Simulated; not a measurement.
```xyz
7
charge 1, multiplicity 1
O    -0.5414    0.3675    0.2307
Si   -1.2923    0.3782   -1.1343
Br    2.0799   -1.1411    1.1901
H    -0.8080   -0.4120   -2.2772
H    -2.4912    1.2214   -1.1793
H     2.0252   -0.5678    2.4953
H     0.2846   -0.1202    0.5022
```

Describe the molecule in this file.

The species is BrH₄OSi⁺. Judged by distances it falls into 2 fragments: H3OSi, HBr. All atoms lie on one plane. Coordination: 1 O bent; 1 Si trigonal planar.

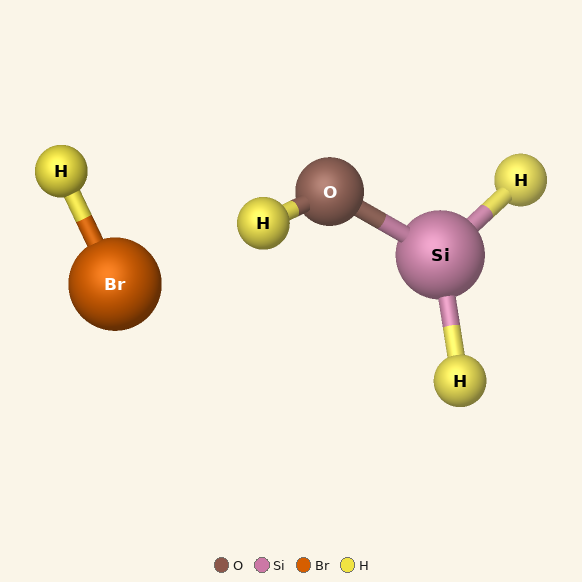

Figure made from data computed with an electronic-structure code.

The B3LYP-D4/def2-TZVPP run behind this (7 atoms in its input) took 3 s of wall time on 2 threads of Arm Neoverse V1. The host was shared with other jobs. The program was a development build.
